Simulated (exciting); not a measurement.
**A series of single points on Ta2Rh**

System: Ta2Rh (P4/mmm, 3 atoms in the cell).
Method: Kohn-Sham DFT of a periodic cell, PBE, all-electron LAPW+lo, shipped species files, no spin polarisation (exciting sodium).

The 7 runs differ only in the geometry, by an even scaling of the cell at fixed fractional positions. The structure was made by swapping elements on the sites of another compound; it need not be a known phase.

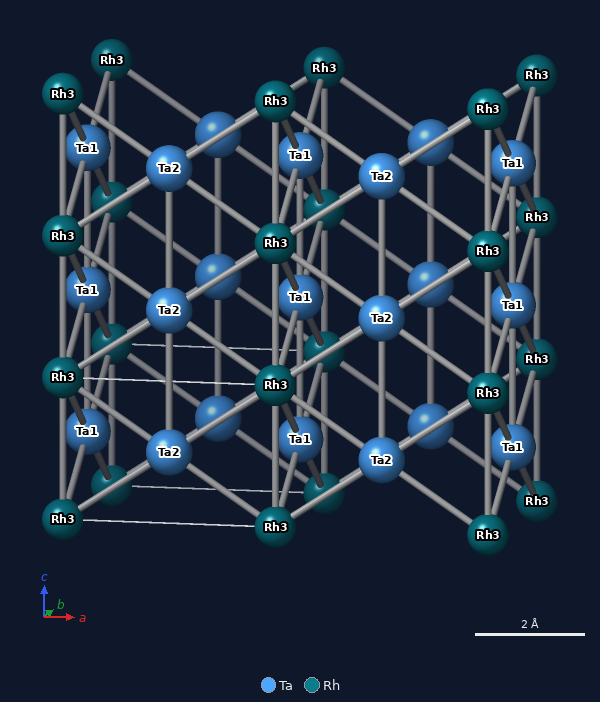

Figure 1. The structure of run 4 (ball-and-stick view of the cell of the calculation, repeated 2 × 1 × 3, seen slightly off an axis; atoms are numbered from 1 in the order of the input). An atom can appear more than once, as a periodic image.

### Input of run 4
```
<input>
  <title>Ta2Rh</title>
  <structure speciespath="./" tshift="false">
    <crystal scale="1">
      <basevect>7.621886859257 0.000000000000 0.000000000000</basevect>
      <basevect>0.000000000000 7.621886859257 0.000000000000</basevect>
      <basevect>0.000000000000 0.000000000000 5.020965822519</basevect>
    </crystal>
    <species speciesfile="Ta.xml" rmt="2.2">
      <atom coord="0.000000000000 0.500000000000 0.500000000000"/>
      <atom coord="0.500000000000 0.000000000000 0.500000000000"/>
    </species>
    <species speciesfile="Rh.xml" rmt="2.2">
      <atom coord="0.000000000000 0.000000000000 0.000000000000"/>
    </species>
  </structure>
  <groundstate do="fromscratch" ngridk="7 7 10" rgkmax="9" gmaxvr="14" lmaxapw="10" lmaxmat="10" lmaxvr="8" xctype="GGA_PBE" stype="Fermi Dirac" swidth="0.00183747" nempty="24" ValenceRelativity="iora*" epsengy="1e-05" epspot="1e-05" maxscl="60" tforce="true" outputlevel="normal"/>
</input>
```

Command:
```bash
OMP_NUM_THREADS=1 exciting_smp
```

Lattice vectors (Å) and fractional positions of run 4:
```
   4.033329    0.000000    0.000000
   0.000000    4.033329    0.000000
   0.000000    0.000000    2.656981
Ta  0.000000  0.500000  0.500000
Ta  0.500000  0.000000  0.500000
Rh  0.000000  0.000000  0.000000
```

Run 3 has the same physical settings and fractional positions; its lattice vectors (Å) are:
```
   4.006259    0.000000    0.000000
   0.000000    4.006259    0.000000
   0.000000    0.000000    2.639148
```

### Results, with one run withheld

| run | volume per atom (Å³) | free energy per atom, from the lowest run given (meV) |
| --- | --- | --- |
| 1 | 13.543 | 1157.73 |
| 2 | 13.831 | 912.54 |
| 3 | 14.120 | ? |
| 4 | 14.408 | 484.08 |
| 5 | 14.696 | 304.99 |
| 6 | 14.984 | 143.94 |
| 7 | 15.272 | 0.00 |

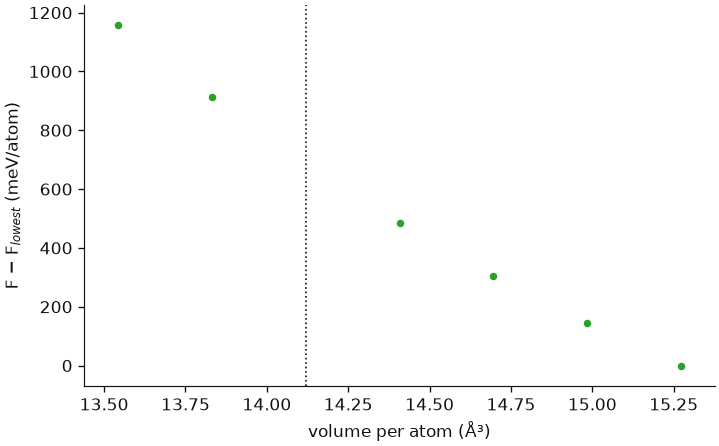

Figure 2. Free energy per atom of the runs given; the dotted line marks run 3.

What should run 3 give?

A cubic polynomial in V^(−2/3) (the Birch–Murnaghan form), fitted to the 6 runs given, misses them by at most 1.42 meV per atom. With x = V^(−2/3) − 0.16868 Å⁻², it reads F = 467.93 + 84355 x + 1.4225e+06 x² − 1.0063e+07 x³ (meV per atom). At run 3 it gives 687.21 meV per atom, and the run itself gives 691.20. The fit has no minimum inside this range. The fit misses that run by 3.99 meV per atom.

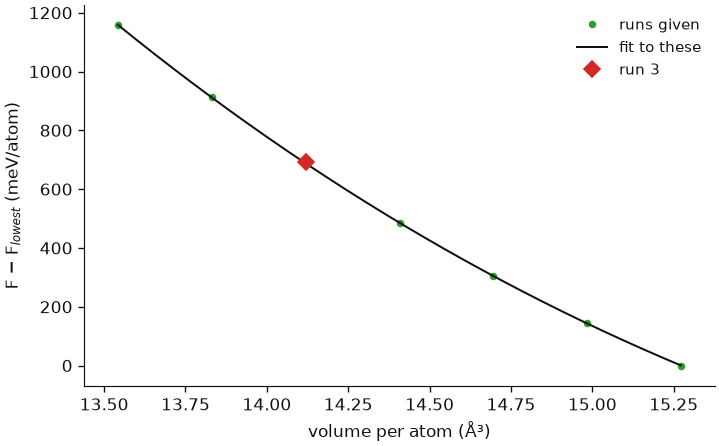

Figure 3. The fit and the withheld run.

### Some lines of the output (run 3)
```
[...]
 Absolute change in total energy   (target) :  0.590910E-04  ( 0.100000E-04)
 Total energy                               :    -36037.29472560
 Fermi energy                               :         0.63361563
 DOS at Fermi energy (states/Ha/cell)       :        61.12460626
 Absolute change in total energy   (target) :  0.264028E-04  ( 0.100000E-04)
 Total energy                               :    -36037.29472831
 Fermi energy                               :         0.63361561
 DOS at Fermi energy (states/Ha/cell)       :        61.12462117
 Absolute change in total energy   (target) :  0.271138E-05  ( 0.100000E-04)
 Total energy                               :    -36037.29473387
 DOS at Fermi energy (states/Ha/cell)       :        61.12462080
 Absolute change in total energy   (target) :  0.555895E-05  ( 0.100000E-04)
 Total energy                               :    -36037.29472923
 DOS at Fermi energy (states/Ha/cell)       :        61.12462118
```

Notes: Spin–orbit coupling is left out, which matters for Ta.

Wall times with 3 atoms in the input: PBE equation of state (6 runs), 4.6 to 5.6 min each; PBE single point, 6 min. They ran on one thread of Arm Neoverse V1. This isn't a like-for-like benchmark. The hosts were shared with other jobs.
